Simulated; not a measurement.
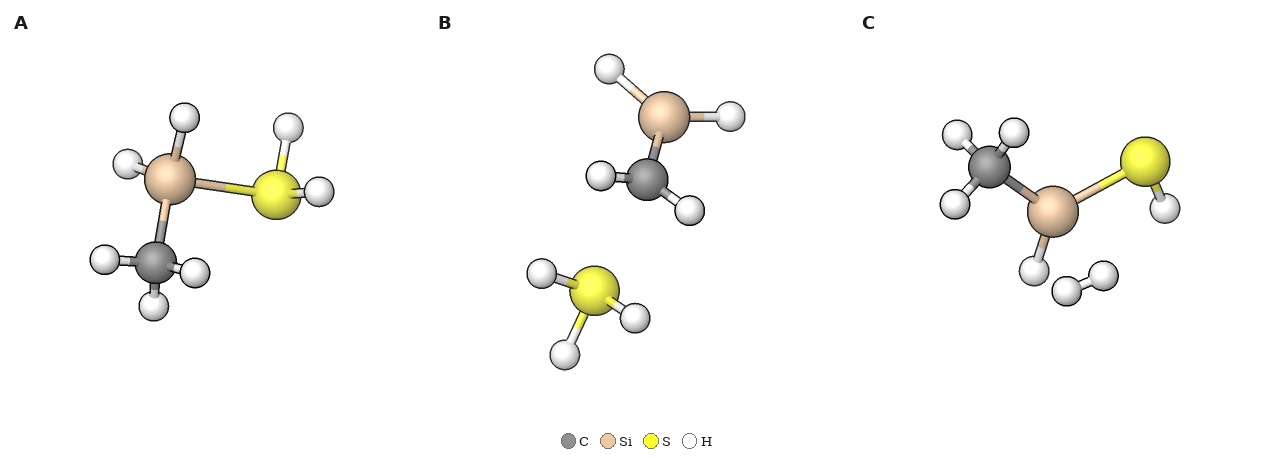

3 stationary structures of one formula. The species has charge +1 and is a spin singlet. Geometries: PBE-D4/def2-SVP. Electronic energies: PBE-D4/def2-SVP, without zero-point energy. No frequency run is at hand to confirm each as a minimum. Each is one conformer, not always the lowest.

> Which is lowest in energy, and by how much?

A is lowest; C lies 65.0 kJ/mol above it, B lies 287.4 kJ/mol above it.

Timing: 3 timed runs behind this (inputs of 10 atoms) needed 22 to 47 s of wall time each, on 2 threads of Arm Neoverse N1. The hosts were shared, so the times are rough. The program was a development build.
